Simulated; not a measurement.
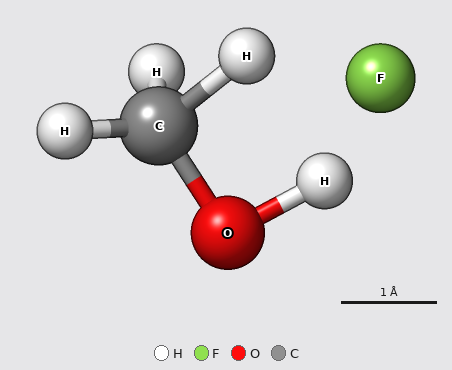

Fig. 1: The structure as given in the input (ball-and-stick view, seen at a tilt). Bond lengths as drawn: C–H 1.11 to 1.26 Å, C–O 1.34 Å and H–O 1.16 Å.

**Molecular dynamics, with input and output: CH$_{4}$FO (part 1 of 3)**

System: CH$_{4}$FO, multiplicity 2.
Method: UKS PBE-D4/def2-SVP.

It belongs to a series of runs on one base structure; here: dynamics from the highest image of the converged band.

## Input file
```yaml
crystal:
  periodic: [false, false, false]
  atoms:
    - { symbol: H, position_ang: [-0.587534, -1.027098, -0.303156] }
    - { symbol: F, position_ang: [0.052154, -1.641607, 0.591076] }
    - { symbol: O, position_ang: [-0.913151, 0.019037, -0.671299] }
    - { symbol: C, position_ang: [0.102444, 0.664082, -0.079496] }
    - { symbol: H, position_ang: [0.321494, -0.236846, 0.77425] }
    - { symbol: H, position_ang: [-0.096695, 1.713964, 0.21762] }
    - { symbol: H, position_ang: [1.121289, 0.508367, -0.529094] }
magnetization:
  spin_polarized: true
  initial_magnetization: 1
basis:
  gaussian: { orbitals: def2-SVP }
hamiltonian:
  xc: pbe
  dispersion: d4
md:
  timestep: 0.5
  n_steps: 200
  ensemble: nve
  temperature: 300.0
  initial_velocities: maxwell_boltzmann
  seed: 4901
```

Run as:
```bash
dft run input.yaml --threads 2 --pin off --max-ram 3072MiB --backend cpu --events-out ev --progress --plain --runs-dir out
```

## What the program printed
```
Engine: dft, x86_64-unknown-linux-gnu
Functional definition: PBE
  parameter kappa = 0.804
  parameter beta = 0.06672455060314922
  exchange = pbe_x(kappa = kappa, mu = beta*pi^2/3)
  correlation = pbe_c(beta = beta)
681 factors; their error is unknown
mean field evaluation 1: about -5849.0096 eV, gradient 3.0e1 eV
mean field evaluation 2: about -5845.0640 eV, gradient 4.3e1 eV
mean field evaluation 4: about -5852.4983 eV, gradient 3.6e0 eV
mean field evaluation 8: about -5852.5166 eV, gradient 1.2e-1 eV
mean field evaluation 16: about -5852.5167 eV, gradient 2.0e-5 eV
mean field -5852.51669215 eV, -215.0760214583 hartree, gradient 2.0e-5 eV, S^2 0.751408; 0 other end points of the search recorded, 0 dependent functions left out
the calculation of the forces begins
reference -5852.51671371 eV, -215.0760222506 hartree; 14, 13 occupied and 48, 49 virtual orbitals, 681 factors
md step     0: t =     0.00 fs  T =   300.0 K  F+E_penalty+E_count = -5852.57633835 eV  E_kin = 0.193890 eV  conserved = -5852.38244835 eV  (28 SCF iters)
these checks for a lower state are left out or cut short: starts, cluster_reference, orbital_swaps, neighbouring_geometries, increment
681 factors; their error is unknown
mean field -5852.51345337 eV, -215.0759024351 hartree, gradient 1.5e-5 eV, S^2 0.751406; 0 other end points of the search recorded, 0 dependent functions left out
the calculation of the forces begins
reference -5852.51347490 eV, -215.0759032264 hartree; 14, 13 occupied and 48, 49 virtual orbitals, 681 factors
md step     1: t =     0.50 fs  T =   295.2 K  F+E_penalty+E_count = -5852.57323503 eV  E_kin = 0.190819 eV  conserved = -5852.38241640 eV  (33 SCF iters)
[... from here on the SCF iterations and repeated set-up lines of each step are left out, up to the last step ...]
md step     2: t =     1.00 fs  T =   281.1 K  F+E_penalty+E_count = -5852.56401867 eV  E_kin = 0.181682 eV  conserved = -5852.38233701 eV  (34 SCF iters)
md step     3: t =     1.50 fs  T =   259.5 K  F+E_penalty+E_count = -5852.54991796 eV  E_kin = 0.167689 eV  conserved = -5852.38222853 eV  (33 SCF iters)
md step     4: t =     2.00 fs  T =   232.9 K  F+E_penalty+E_count = -5852.53262809 eV  E_kin = 0.150516 eV  conserved = -5852.38211258 eV  (33 SCF iters)
md step     5: t =     2.50 fs  T =   204.2 K  F+E_penalty+E_count = -5852.51397329 eV  E_kin = 0.131965 eV  conserved = -5852.38200833 eV  (33 SCF iters)
md step     6: t =     3.00 fs  T =   175.9 K  F+E_penalty+E_count = -5852.49560314 eV  E_kin = 0.113674 eV  conserved = -5852.38192878 eV  (33 SCF iters)
md step     7: t =     3.50 fs  T =   149.9 K  F+E_penalty+E_count = -5852.47878323 eV  E_kin = 0.096904 eV  conserved = -5852.38187947 eV  (34 SCF iters)
md step     8: t =     4.00 fs  T =   127.6 K  F+E_penalty+E_count = -5852.46430257 eV  E_kin = 0.082443 eV  conserved = -5852.38185929 eV  (33 SCF iters)
md step     9: t =     4.50 fs  T =   109.3 K  F+E_penalty+E_count = -5852.45248779 eV  E_kin = 0.070626 eV  conserved = -5852.38186225 eV  (33 SCF iters)
md step    10: t =     5.00 fs  T =    95.0 K  F+E_penalty+E_count = -5852.44329571 eV  E_kin = 0.061416 eV  conserved = -5852.38188017 eV  (33 SCF iters)
md step    11: t =     5.50 fs  T =    84.4 K  F+E_penalty+E_count = -5852.43645009 eV  E_kin = 0.054547 eV  conserved = -5852.38190321 eV  (33 SCF iters)
md step    12: t =     6.00 fs  T =    76.9 K  F+E_penalty+E_count = -5852.43160029 eV  E_kin = 0.049679 eV  conserved = -5852.38192156 eV  (34 SCF iters)
md step    13: t =     6.50 fs  T =    72.0 K  F+E_penalty+E_count = -5852.42847855 eV  E_kin = 0.046552 eV  conserved = -5852.38192679 eV  (34 SCF iters)
md step    14: t =     7.00 fs  T =    69.8 K  F+E_penalty+E_count = -5852.42703191 eV  E_kin = 0.045118 eV  conserved = -5852.38191408 eV  (34 SCF iters)
md step    15: t =     7.50 fs  T =    70.6 K  F+E_penalty+E_count = -5852.42749056 eV  E_kin = 0.045605 eV  conserved = -5852.38188535 eV  (34 SCF iters)
md step    16: t =     8.00 fs  T =    75.0 K  F+E_penalty+E_count = -5852.43032815 eV  E_kin = 0.048477 eV  conserved = -5852.38185119 eV  (40 SCF iters)
md step    17: t =     8.50 fs  T =    84.0 K  F+E_penalty+E_count = -5852.43608855 eV  E_kin = 0.054259 eV  conserved = -5852.38182934 eV  (33 SCF iters)
md step    18: t =     9.00 fs  T =    97.9 K  F+E_penalty+E_count = -5852.44510823 eV  E_kin = 0.063270 eV  conserved = -5852.38183834 eV  (33 SCF iters)
md step    19: t =     9.50 fs  T =   116.6 K  F+E_penalty+E_count = -5852.45723464 eV  E_kin = 0.075346 eV  conserved = -5852.38188816 eV  (33 SCF iters)
md step    20: t =    10.00 fs  T =   138.8 K  F+E_penalty+E_count = -5852.47168129 eV  E_kin = 0.089708 eV  conserved = -5852.38197303 eV  (32 SCF iters)
md step    21: t =    10.50 fs  T =   162.5 K  F+E_penalty+E_count = -5852.48712522 eV  E_kin = 0.105054 eV  conserved = -5852.38207134 eV  (32 SCF iters)
md step    22: t =    11.00 fs  T =   185.5 K  F+E_penalty+E_count = -5852.50204415 eV  E_kin = 0.119890 eV  conserved = -5852.38215377 eV  (33 SCF iters)
md step    23: t =    11.50 fs  T =   205.7 K  F+E_penalty+E_count = -5852.51516962 eV  E_kin = 0.132974 eV  conserved = -5852.38219527 eV  (33 SCF iters)
md step    24: t =    12.00 fs  T =   222.3 K  F+E_penalty+E_count = -5852.52587408 eV  E_kin = 0.143689 eV  conserved = -5852.38218487 eV  (33 SCF iters)
md step    25: t =    12.50 fs  T =   235.5 K  F+E_penalty+E_count = -5852.53434548 eV  E_kin = 0.152217 eV  conserved = -5852.38212840 eV  (34 SCF iters)
md step    26: t =    13.00 fs  T =   246.7 K  F+E_penalty+E_count = -5852.54150403 eV  E_kin = 0.159459 eV  conserved = -5852.38204459 eV  (34 SCF iters)
md step    27: t =    13.50 fs  T =   258.0 K  F+E_penalty+E_count = -5852.54871917 eV  E_kin = 0.166762 eV  conserved = -5852.38195737 eV  (34 SCF iters)
md step    28: t =    14.00 fs  T =   271.6 K  F+E_penalty+E_count = -5852.55744353 eV  E_kin = 0.175555 eV  conserved = -5852.38188826 eV  (34 SCF iters)
md step    29: t =    14.50 fs  T =   289.4 K  F+E_penalty+E_count = -5852.56888172 eV  E_kin = 0.187030 eV  conserved = -5852.38185149 eV  (34 SCF iters)
md step    30: t =    15.00 fs  T =   312.4 K  F+E_penalty+E_count = -5852.58377259 eV  E_kin = 0.201920 eV  conserved = -5852.38185233 eV  (34 SCF iters)
md step    31: t =    15.50 fs  T =   341.1 K  F+E_penalty+E_count = -5852.60231583 eV  E_kin = 0.220430 eV  conserved = -5852.38188615 eV  (34 SCF iters)
md step    32: t =    16.00 fs  T =   374.9 K  F+E_penalty+E_count = -5852.62425195 eV  E_kin = 0.242313 eV  conserved = -5852.38193904 eV  (33 SCF iters)
md step    33: t =    16.50 fs  T =   413.3 K  F+E_penalty+E_count = -5852.64909684 eV  E_kin = 0.267111 eV  conserved = -5852.38198610 eV  (32 SCF iters)
md step    34: t =    17.00 fs  T =   455.7 K  F+E_penalty+E_count = -5852.67653864 eV  E_kin = 0.294545 eV  conserved = -5852.38199362 eV  (32 SCF iters)
md step    35: t =    17.50 fs  T =   502.9 K  F+E_penalty+E_count = -5852.70694071 eV  E_kin = 0.325004 eV  conserved = -5852.38193695 eV  (33 SCF iters)
md step    36: t =    18.00 fs  T =   556.7 K  F+E_penalty+E_count = -5852.74167040 eV  E_kin = 0.359825 eV  conserved = -5852.38184588 eV  (32 SCF iters)
md step    37: t =    18.50 fs  T =   620.1 K  F+E_penalty+E_count = -5852.78263666 eV  E_kin = 0.400782 eV  conserved = -5852.38185496 eV  (32 SCF iters, 3 dispersion substeps)
md step    38: t =    19.00 fs  T =   693.6 K  F+E_penalty+E_count = -5852.83043922 eV  E_kin = 0.448250 eV  conserved = -5852.38218913 eV  (31 SCF iters, 3 dispersion substeps)
md step    39: t =    19.50 fs  T =   770.5 K  F+E_penalty+E_count = -5852.88111967 eV  E_kin = 0.498002 eV  conserved = -5852.38311726 eV  (30 SCF iters, 3 dispersion substeps)
md step    40: t =    20.00 fs  T =   832.3 K  F+E_penalty+E_count = -5852.92264700 eV  E_kin = 0.537888 eV  conserved = -5852.38475887 eV  (29 SCF iters, 3 dispersion substeps)
md step    41: t =    20.50 fs  T =   847.0 K  F+E_penalty+E_count = -5852.93410217 eV  E_kin = 0.547406 eV  conserved = -5852.38669569 eV  (27 SCF iters, 3 dispersion substeps)
md step    42: t =    21.00 fs  T =   782.5 K  F+E_penalty+E_count = -5852.89321062 eV  E_kin = 0.505711 eV  conserved = -5852.38750007 eV  (31 SCF iters, 3 dispersion substeps)
md step    43: t =    21.50 fs  T =   638.4 K  F+E_penalty+E_count = -5852.79774266 eV  E_kin = 0.412570 eV  conserved = -5852.38517275 eV  (28 SCF iters, 3 dispersion substeps)
md step    44: t =    22.00 fs  T =   481.2 K  F+E_penalty+E_count = -5852.69110061 eV  E_kin = 0.311031 eV  conserved = -5852.38006933 eV  (29 SCF iters, 3 dispersion substeps)
md step    45: t =    22.50 fs  T =   423.5 K  F+E_penalty+E_count = -5852.65093621 eV  E_kin = 0.273730 eV  conserved = -5852.37720620 eV  (30 SCF iters, 3 dispersion substeps)
md step    46: t =    23.00 fs  T =   522.7 K  F+E_penalty+E_count = -5852.71811623 eV  E_kin = 0.337813 eV  conserved = -5852.38030297 eV  (29 SCF iters, 3 dispersion substeps)
md step    47: t =    23.50 fs  T =   715.4 K  F+E_penalty+E_count = -5852.84799273 eV  E_kin = 0.462389 eV  conserved = -5852.38560352 eV  (30 SCF iters, 3 dispersion substeps)
md step    48: t =    24.00 fs  T =   884.9 K  F+E_penalty+E_count = -5852.96000111 eV  E_kin = 0.571882 eV  conserved = -5852.38811910 eV  (30 SCF iters, 3 dispersion substeps)
md step    49: t =    24.50 fs  T =   961.2 K  F+E_penalty+E_count = -5853.00868841 eV  E_kin = 0.621217 eV  conserved = -5852.38747150 eV  (30 SCF iters, 3 dispersion substeps)
md step    50: t =    25.00 fs  T =   943.5 K  F+E_penalty+E_count = -5852.99535411 eV  E_kin = 0.609771 eV  conserved = -5852.38558279 eV  (29 SCF iters, 3 dispersion substeps)
md step    51: t =    25.50 fs  T =   865.7 K  F+E_penalty+E_count = -5852.94328485 eV  E_kin = 0.559475 eV  conserved = -5852.38380990 eV  (30 SCF iters, 3 dispersion substeps)
md step    52: t =    26.00 fs  T =   765.2 K  F+E_penalty+E_count = -5852.87711114 eV  E_kin = 0.494560 eV  conserved = -5852.38255144 eV  (30 SCF iters, 3 dispersion substeps)
md step    53: t =    26.50 fs  T =   671.0 K  F+E_penalty+E_count = -5852.81539424 eV  E_kin = 0.433655 eV  conserved = -5852.38173929 eV  (30 SCF iters, 3 dispersion substeps)
md step    54: t =    27.00 fs  T =   602.5 K  F+E_penalty+E_count = -5852.77060270 eV  E_kin = 0.389384 eV  conserved = -5852.38121911 eV  (31 SCF iters, 3 dispersion substeps)
md step    55: t =    27.50 fs  T =   572.5 K  F+E_penalty+E_count = -5852.75089730 eV  E_kin = 0.369994 eV  conserved = -5852.38090287 eV  (30 SCF iters, 3 dispersion substeps)
md step    56: t =    28.00 fs  T =   588.7 K  F+E_penalty+E_count = -5852.76123585 eV  E_kin = 0.380446 eV  conserved = -5852.38078946 eV  (31 SCF iters, 3 dispersion substeps)
md step    57: t =    28.50 fs  T =   653.6 K  F+E_penalty+E_count = -5852.80333179 eV  E_kin = 0.422401 eV  conserved = -5852.38093061 eV  (30 SCF iters, 3 dispersion substeps)
md step    58: t =    29.00 fs  T =   763.6 K  F+E_penalty+E_count = -5852.87489005 eV  E_kin = 0.493493 eV  conserved = -5852.38139711 eV  (30 SCF iters, 3 dispersion substeps)
md step    59: t =    29.50 fs  T =   907.2 K  F+E_penalty+E_count = -5852.96859137 eV  E_kin = 0.586305 eV  conserved = -5852.38228659 eV  (31 SCF iters, 3 dispersion substeps)
md step    60: t =    30.00 fs  T =  1063.0 K  F+E_penalty+E_count = -5853.07078942 eV  E_kin = 0.687035 eV  conserved = -5852.38375437 eV  (28 SCF iters, 3 dispersion substeps)
md step    61: t =    30.50 fs  T =  1197.2 K  F+E_penalty+E_count = -5853.15969267 eV  E_kin = 0.773745 eV  conserved = -5852.38594763 eV  (31 SCF iters, 3 dispersion substeps)
md step    62: t =    31.00 fs  T =  1262.3 K  F+E_penalty+E_count = -5853.20442634 eV  E_kin = 0.815816 eV  conserved = -5852.38861026 eV  (31 SCF iters, 3 dispersion substeps)
md step    63: t =    31.50 fs  T =  1208.3 K  F+E_penalty+E_count = -5853.17115025 eV  E_kin = 0.780902 eV  conserved = -5852.39024820 eV  (31 SCF iters, 3 dispersion substeps)
md step    64: t =    32.00 fs  T =  1020.2 K  F+E_penalty+E_count = -5853.04725450 eV  E_kin = 0.659339 eV  conserved = -5852.38791519 eV  (30 SCF iters, 3 dispersion substeps)
md step    65: t =    32.50 fs  T =   774.5 K  F+E_penalty+E_count = -5852.88132647 eV  E_kin = 0.500567 eV  conserved = -5852.38075997 eV  (30 SCF iters, 3 dispersion substeps)
md step    66: t =    33.00 fs  T =   633.4 K  F+E_penalty+E_count = -5852.78482202 eV  E_kin = 0.409398 eV  conserved = -5852.37542441 eV  (29 SCF iters, 3 dispersion substeps)
md step    67: t =    33.50 fs  T =   704.8 K  F+E_penalty+E_count = -5852.83450987 eV  E_kin = 0.455526 eV  conserved = -5852.37898347 eV  (29 SCF iters, 3 dispersion substeps)
md step    68: t =    34.00 fs  T =   917.8 K  F+E_penalty+E_count = -5852.97966753 eV  E_kin = 0.593155 eV  conserved = -5852.38651295 eV  (30 SCF iters, 3 dispersion substeps)
md step    69: t =    34.50 fs  T =  1108.2 K  F+E_penalty+E_count = -5853.10618232 eV  E_kin = 0.716198 eV  conserved = -5852.38998446 eV  (30 SCF iters, 3 dispersion substeps)
md step    70: t =    35.00 fs  T =  1177.4 K  F+E_penalty+E_count = -5853.14984024 eV  E_kin = 0.760983 eV  conserved = -5852.38885703 eV  (30 SCF iters, 3 dispersion substeps)
md step    71: t =    35.50 fs  T =  1127.4 K  F+E_penalty+E_count = -5853.11478506 eV  E_kin = 0.728653 eV  conserved = -5852.38613209 eV  (30 SCF iters, 3 dispersion substeps)
md step    72: t =    36.00 fs  T =  1007.4 K  F+E_penalty+E_count = -5853.03479078 eV  E_kin = 0.651072 eV  conserved = -5852.38371919 eV  (30 SCF iters, 3 dispersion substeps)
md step    73: t =    36.50 fs  T =   868.7 K  F+E_penalty+E_count = -5852.94354687 eV  E_kin = 0.561446 eV  conserved = -5852.38210064 eV  (31 SCF iters, 3 dispersion substeps)
md step    74: t =    37.00 fs  T =   748.6 K  F+E_penalty+E_count = -5852.86498629 eV  E_kin = 0.483802 eV  conserved = -5852.38118410 eV  (30 SCF iters, 3 dispersion substeps)
md step    75: t =    37.50 fs  T =   669.0 K  F+E_penalty+E_count = -5852.81316732 eV  E_kin = 0.432381 eV  conserved = -5852.38078662 eV  (31 SCF iters, 3 dispersion substeps)
md step    76: t =    38.00 fs  T =   640.0 K  F+E_penalty+E_count = -5852.79438538 eV  E_kin = 0.413639 eV  conserved = -5852.38074619 eV  (31 SCF iters, 3 dispersion substeps)
md step    77: t =    38.50 fs  T =   663.0 K  F+E_penalty+E_count = -5852.80940185 eV  E_kin = 0.428482 eV  conserved = -5852.38091989 eV  (30 SCF iters, 3 dispersion substeps)
md step    78: t =    39.00 fs  T =   733.9 K  F+E_penalty+E_count = -5852.85554487 eV  E_kin = 0.474342 eV  conserved = -5852.38120296 eV  (31 SCF iters, 3 dispersion substeps)
md step    79: t =    39.50 fs  T =   845.9 K  F+E_penalty+E_count = -5852.92828907 eV  E_kin = 0.546711 eV  conserved = -5852.38157806 eV  (27 SCF iters, 3 dispersion substeps)
md step    80: t =    40.00 fs  T =   989.3 K  F+E_penalty+E_count = -5853.02156997 eV  E_kin = 0.639415 eV  conserved = -5852.38215474 eV  (31 SCF iters, 3 dispersion substeps)
md step    81: t =    40.50 fs  T =  1149.8 K  F+E_penalty+E_count = -5853.12627357 eV  E_kin = 0.743103 eV  conserved = -5852.38317093 eV  (30 SCF iters, 3 dispersion substeps)
md step    82: t =    41.00 fs  T =  1303.0 K  F+E_penalty+E_count = -5853.22702200 eV  E_kin = 0.842120 eV  conserved = -5852.38490203 eV  (30 SCF iters, 3 dispersion substeps)
md step    83: t =    41.50 fs  T =  1410.4 K  F+E_penalty+E_count = -5853.29890883 eV  E_kin = 0.911571 eV  conserved = -5852.38733832 eV  (31 SCF iters, 3 dispersion substeps)
md step    84: t =    42.00 fs  T =  1423.3 K  F+E_penalty+E_count = -5853.30933841 eV  E_kin = 0.919858 eV  conserved = -5852.38948040 eV  (30 SCF iters, 3 dispersion substeps)
md step    85: t =    42.50 fs  T =  1309.1 K  F+E_penalty+E_count = -5853.23484887 eV  E_kin = 0.846050 eV  conserved = -5852.38879927 eV  (29 SCF iters, 3 dispersion substeps)
md step    86: t =    43.00 fs  T =  1104.4 K  F+E_penalty+E_count = -5853.09708785 eV  E_kin = 0.713756 eV  conserved = -5852.38333169 eV  (29 SCF iters, 3 dispersion substeps)
md step    87: t =    43.50 fs  T =   937.7 K  F+E_penalty+E_count = -5852.98313476 eV  E_kin = 0.606022 eV  conserved = -5852.37711257 eV  (29 SCF iters, 3 dispersion substeps)
md step    88: t =    44.00 fs  T =   935.1 K  F+E_penalty+E_count = -5852.98235027 eV  E_kin = 0.604345 eV  conserved = -5852.37800526 eV  (29 SCF iters, 3 dispersion substeps)
md step    89: t =    44.50 fs  T =  1078.8 K  F+E_penalty+E_count = -5853.08203280 eV  E_kin = 0.697210 eV  conserved = -5852.38482318 eV  (29 SCF iters, 3 dispersion substeps)
md step    90: t =    45.00 fs  T =  1227.8 K  F+E_penalty+E_count = -5853.18289518 eV  E_kin = 0.793495 eV  conserved = -5852.38939990 eV  (29 SCF iters, 3 dispersion substeps)
md step    91: t =    45.50 fs  T =  1269.3 K  F+E_penalty+E_count = -5853.20944838 eV  E_kin = 0.820372 eV  conserved = -5852.38907619 eV  (28 SCF iters, 3 dispersion substeps)
md step    92: t =    46.00 fs  T =  1190.0 K  F+E_penalty+E_count = -5853.15550460 eV  E_kin = 0.769114 eV  conserved = -5852.38639019 eV  (29 SCF iters, 3 dispersion substeps)
md step    93: t =    46.50 fs  T =  1037.2 K  F+E_penalty+E_count = -5853.05414761 eV  E_kin = 0.670366 eV  conserved = -5852.38378156 eV  (30 SCF iters, 3 dispersion substeps)
md step    94: t =    47.00 fs  T =   866.0 K  F+E_penalty+E_count = -5852.94180616 eV  E_kin = 0.559691 eV  conserved = -5852.38211486 eV  (30 SCF iters, 3 dispersion substeps)
md step    95: t =    47.50 fs  T =   714.7 K  F+E_penalty+E_count = -5852.84318178 eV  E_kin = 0.461880 eV  conserved = -5852.38130147 eV  (30 SCF iters, 3 dispersion substeps)
md step    96: t =    48.00 fs  T =   603.4 K  F+E_penalty+E_count = -5852.77093980 eV  E_kin = 0.389972 eV  conserved = -5852.38096810 eV  (31 SCF iters, 3 dispersion substeps)
md step    97: t =    48.50 fs  T =   541.1 K  F+E_penalty+E_count = -5852.73052899 eV  E_kin = 0.349723 eV  conserved = -5852.38080616 eV  (32 SCF iters, 3 dispersion substeps)
md step    98: t =    49.00 fs  T =   532.1 K  F+E_penalty+E_count = -5852.72457469 eV  E_kin = 0.343882 eV  conserved = -5852.38069311 eV  (28 SCF iters, 3 dispersion substeps)
md step    99: t =    49.50 fs  T =   578.7 K  F+E_penalty+E_count = -5852.75471324 eV  E_kin = 0.374021 eV  conserved = -5852.38069273 eV  (31 SCF iters, 3 dispersion substeps)
md step   100: t =    50.00 fs  T =   680.3 K  F+E_penalty+E_count = -5852.82067145 eV  E_kin = 0.439653 eV  conserved = -5852.38101887 eV  (31 SCF iters, 3 dispersion substeps)
md step   101: t =    50.50 fs  T =   828.0 K  F+E_penalty+E_count = -5852.91711646 eV  E_kin = 0.535114 eV  conserved = -5852.38200266 eV  (31 SCF iters, 3 dispersion substeps)
md step   102: t =    51.00 fs  T =   997.9 K  F+E_penalty+E_count = -5853.02896509 eV  E_kin = 0.644953 eV  conserved = -5852.38401252 eV  (31 SCF iters, 3 dispersion substeps)
md step   103: t =    51.50 fs  T =  1144.5 K  F+E_penalty+E_count = -5853.12679458 eV  E_kin = 0.739661 eV  conserved = -5852.38713354 eV  (30 SCF iters, 3 dispersion substeps)
md step   104: t =    52.00 fs  T =  1202.9 K  F+E_penalty+E_count = -5853.16775066 eV  E_kin = 0.777420 eV  conserved = -5852.39033089 eV  (30 SCF iters, 3 dispersion substeps)
md step   105: t =    52.50 fs  T =  1119.7 K  F+E_penalty+E_count = -5853.11413630 eV  E_kin = 0.723633 eV  conserved = -5852.39050343 eV  (29 SCF iters, 3 dispersion substeps)
md step   106: t =    53.00 fs  T =   919.9 K  F+E_penalty+E_count = -5852.97907398 eV  E_kin = 0.594556 eV  conserved = -5852.38451792 eV  (30 SCF iters, 3 dispersion substeps)
```

The PBE-D4/def2-SVP dynamics run behind this (7 atoms in its input) took 1.9 min of wall time on 2 threads of AMD EPYC 9R14 (Zen 4), with a peak memory of 0.13 GiB. The host was shared, and the program was a development build.
